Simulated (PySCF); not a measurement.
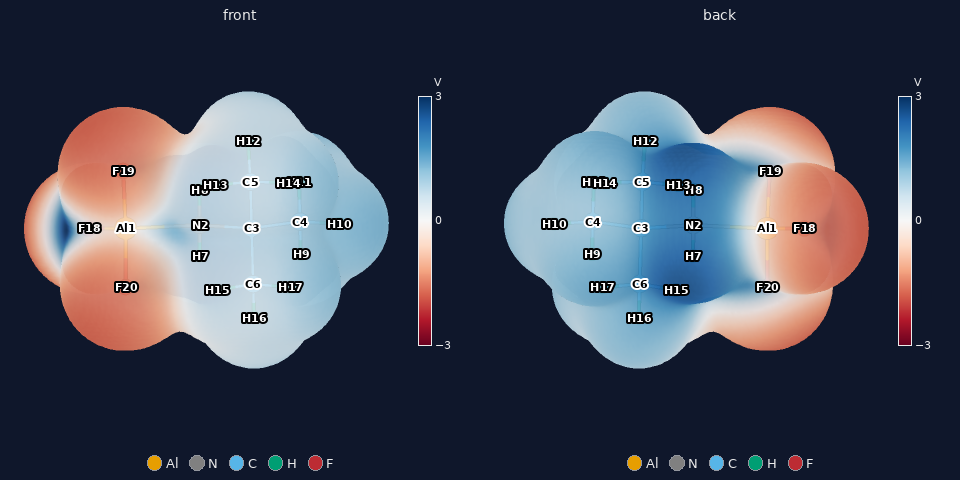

*C₄H₁₁AlF₃N (Al(NH2tBu)F3). The molecular electrostatic potential painted on the density surface at 0.002 e/bohr³, seen from the front and from behind; the colour scale runs from red (negative) to blue (positive).*

Geometry: PBE0-D3(BJ)/def2-SVP.

The calculation used PySCF, PBE0/pcSseg-1 Al:pcSseg-2, SCF density, gas phase, non-relativistic.

```json
{"atom": "Al", "x (Å)": "0.9512", "y (Å)": "0.0791", "z (Å)": "-2.3072"}
{"atom": "N", "x (Å)": "1.0326", "y (Å)": "-0.0408", "z (Å)": "-0.3147"}
{"atom": "C", "x (Å)": "-0.2031", "y (Å)": "-0.0199", "z (Å)": "0.5344"}
{"atom": "C", "x (Å)": "0.2155", "y (Å)": "-0.0538", "z (Å)": "2.0014"}
{"atom": "C", "x (Å)": "-0.9648", "y (Å)": "1.2631", "z (Å)": "0.2214"}
{"atom": "C", "x (Å)": "-1.0302", "y (Å)": "-1.2504", "z (Å)": "0.1795"}
{"atom": "H", "x (Å)": "1.5675", "y (Å)": "-0.8900", "z (Å)": "-0.1090"}
{"atom": "H", "x (Å)": "1.6482", "y (Å)": "0.7268", "z (Å)": "-0.0287"}
{"atom": "H", "x (Å)": "0.7906", "y (Å)": "-0.9647", "z (Å)": "2.2336"}
{"atom": "H", "x (Å)": "-0.6704", "y (Å)": "-0.0443", "z (Å)": "2.6526"}
{"atom": "H", "x (Å)": "0.8317", "y (Å)": "0.8213", "z (Å)": "2.2639"}
{"atom": "H", "x (Å)": "-0.3564", "y (Å)": "2.1526", "z (Å)": "0.4490"}
{"atom": "H", "x (Å)": "-1.2425", "y (Å)": "1.3187", "z (Å)": "-0.8399"}
{"atom": "H", "x (Å)": "-1.8773", "y (Å)": "1.3113", "z (Å)": "0.8321"}
{"atom": "H", "x (Å)": "-1.2806", "y (Å)": "-1.2646", "z (Å)": "-0.8900"}
{"atom": "H", "x (Å)": "-0.4793", "y (Å)": "-2.1771", "z (Å)": "0.4081"}
{"atom": "H", "x (Å)": "-1.9582", "y (Å)": "-1.2583", "z (Å)": "0.7681"}
{"atom": "F", "x (Å)": "2.5848", "y (Å)": "-0.1224", "z (Å)": "-2.5978"}
{"atom": "F", "x (Å)": "0.3429", "y (Å)": "1.6125", "z (Å)": "-2.5810"}
{"atom": "F", "x (Å)": "-0.0395", "y (Å)": "-1.1851", "z (Å)": "-2.7762"}
```

Where is the surface potential most negative and most positive?

The most negative region (about −1.8 V) lies over F18 and F19, the most positive (about +2.6 V) over Al1, H7 and H8.

The PBE0/pcSseg-1 Al:pcSseg-2 NMR shielding run behind this (20 atoms in its input) needed 39 s of wall time on 2 threads of AMD EPYC 7B13, with a peak memory of 2 GiB. The host was shared with other jobs, which can slow a run.
